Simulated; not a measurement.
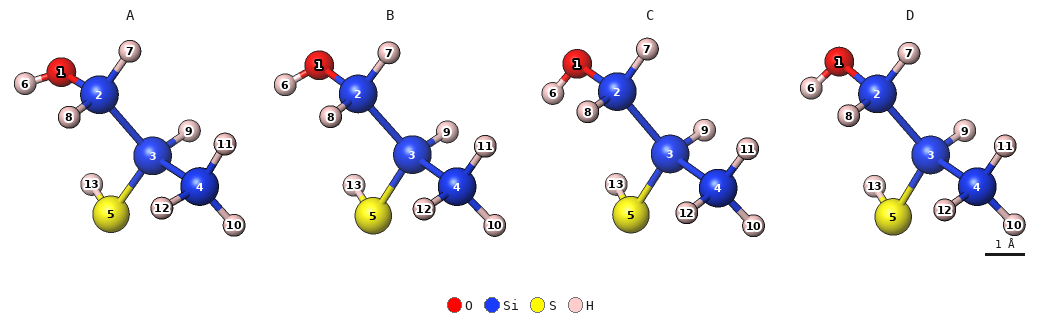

4 geometries from one relaxation of Si₃H₈SO, in shuffled order. Style: ball-and-stick. Shown from a free direction.

The run prepares the start of a later molecular dynamics calculation, from a guessed geometry.

The calculation used RKS PBE/STO-3G. Settings: no spin polarisation; force threshold 0.02 eV/Å; at most 40 steps.

> Put them in the order of the run, from the start to the converged end.

A, B, D, C. They are steps 0, 2, 3, 8, at +72.7 kJ/mol, +11.5 kJ/mol, +2.01 kJ/mol relative to the last. After 8 geometry steps the energy has fallen by 72.7 kJ/mol. Largest force component: 2.8 eV/Å at the start, 0.014 eV/Å at the end. H6 moves most after the best rigid fit: 0.43 Å. By element the largest moves are H 0.43 Å, O 0.25 Å, Si 0.16 Å, S 0.12 Å. Some distances before and after: O1–Si2 1.606 → 1.742 Å, Si3–Si4 2.364 → 2.262 Å, Si3–H9 1.541 → 1.464 Å, Si2–H7 1.504 → 1.459 Å. Bond angles that change, for instance: Si2–O1–H6 119.1° → 102.3°, Si2–Si3–Si4 104.6° → 111.8°, H10–Si4–H11 112.9° → 107.8°. Among other motions, groups turn about O1–Si2 by about 35°. Cost: 24 s on 1 thread of Arm Neoverse V1, with other jobs on the host, peak memory 0.12 GiB.

Limits of the set-up: STO-3G is a minimal basis, so the numbers are rough.
